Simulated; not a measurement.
C3H9NSi

Input file:

```
crystal:
  periodic: [false, false, false]
  atoms:
    - { symbol: C, position_ang: [-1.6368, 0.8103, 0.7604] }
    - { symbol: C, position_ang: [-0.3201, 0.934, 0.0861] }
    - { symbol: C, position_ang: [0.0609, -0.3861, -0.4863] }
    - { symbol: "N", position_ang: [0.8958, -1.3133, 0.3483] }
    - { symbol: Si, position_ang: [1.8824, -0.7214, -0.8437] }
    - { symbol: H, position_ang: [-2.4477, 0.542, 0.0333] }
    - { symbol: H, position_ang: [-1.6499, 0.1467, 1.5854] }
    - { symbol: H, position_ang: [-1.9415, 1.8521, 1.1301] }
    - { symbol: H, position_ang: [0.4088, 1.3328, 0.8647] }
    - { symbol: H, position_ang: [-0.3596, 1.6743, -0.7016] }
    - { symbol: H, position_ang: [-0.6135, -0.7823, -1.1789] }
    - { symbol: H, position_ang: [0.6129, -2.2817, 0.139] }
    - { symbol: H, position_ang: [2.8727, 0.0531, -0.0963] }
    - { symbol: H, position_ang: [2.2225, -1.8898, -1.6117] }
basis:
  gaussian: { orbitals: def2-SVP }
hamiltonian:
  xc: pbe0
  dispersion: d4
relax:
  f_tol: 0.02
  max_steps: 50
output:
  orbitals: {}
```

Command:

```sh
dft run input.yaml --threads 2 --pin off --max-ram 3072MiB --backend cpu --events-out ev --progress --plain --runs-dir out
```

The fields are those of the run's last geometry, not of the input's.

Computed with RKS PBE0-D4/def2-SVP.

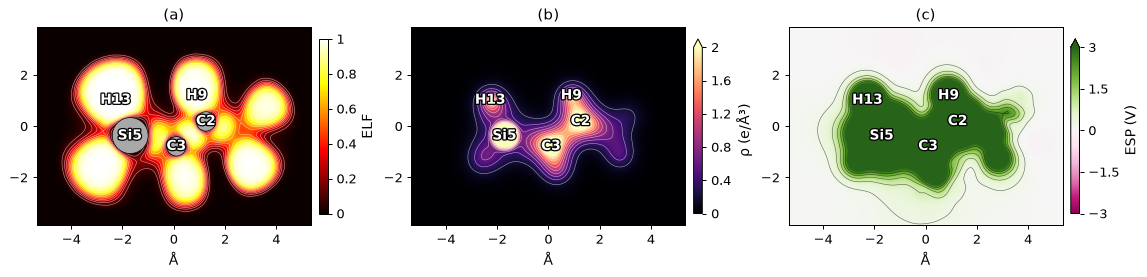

Figure 1. (a) electron localisation function; (b) electron density; (c) molecular electrostatic potential on the plane of atoms C3, Si5 and H13. Grey discs cover the atomic cores in the ELF map.

**Read the bonding off the picture.**

Atoms in the plane: C, Si and H.
C–C (1.51 Å): the density is about 1.7 e/Å³ at the midpoint; the ELF peaks at about 0.95 between the atoms: localised, covalent bonding.
C–Si (1.85 Å): the density is about 0.87 e/Å³ at the midpoint; the ELF peaks at about 0.85 between the atoms, as expected for a shared electron pair.
C–H (1.10 Å): ρ is about 1.9 e/Å³ halfway; the ELF climbs to about 1 towards the hydrogen, as it does in any bond to H (an ordinary covalent bond to hydrogen).
Si–H (1.48 Å): the density is about 0.77 e/Å³ at the midpoint; the ELF climbs to about 1 towards the hydrogen.
The potential has no marked negative region in this plane.

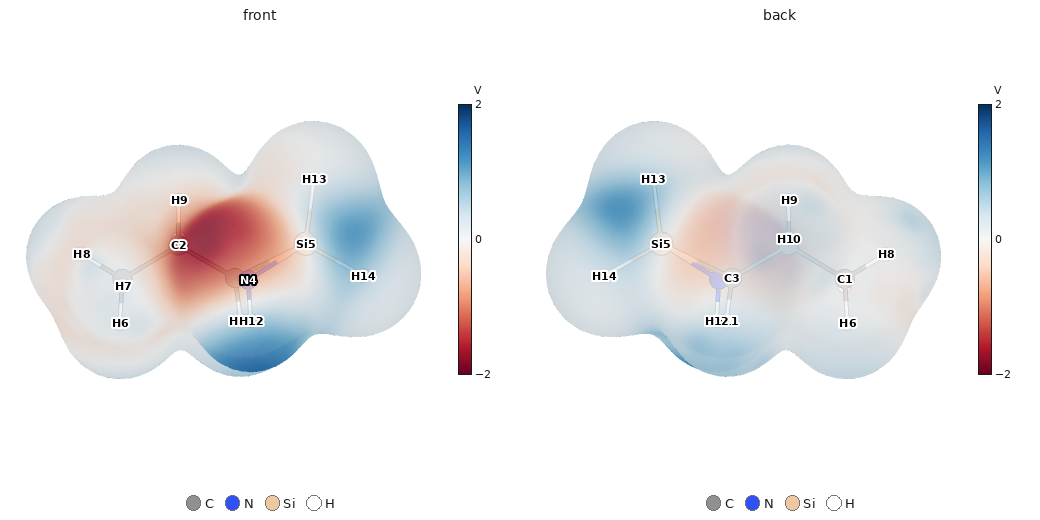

Figure 2. The molecular electrostatic potential painted on the density surface at 0.002 e/bohr³, seen from the front and from behind; the colour scale runs from red (negative) to blue (positive).

**Where is the surface potential most negative and most positive?**

The most negative region (about −1.7 V) lies over N4, the most positive (about +1.5 V) over H12. N4 is a likely acceptor of a hydrogen bond.

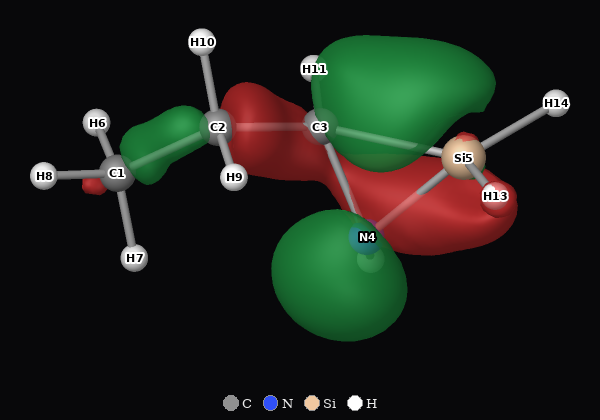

Figure 3. The HOMO at ±0.15 Å⁻³ᐟ² (green and red are the two phases), seen from one side.

**Describe this orbital and give its energy.**

By Hirshfeld shares it lies mainly on N4 (about 45 %), Si5 (about 20 %) and C3 (about 20 %). Its energy is −6.56 eV.

Run time: the PBE0-D4/def2-SVP relaxation behind this (14 atoms in its input) took 20 s (wall time) on 2 threads of Intel Xeon 6975P-C (Granite Rapids), with a peak memory of 0.3 GiB. The host was shared, and the program was a development build.
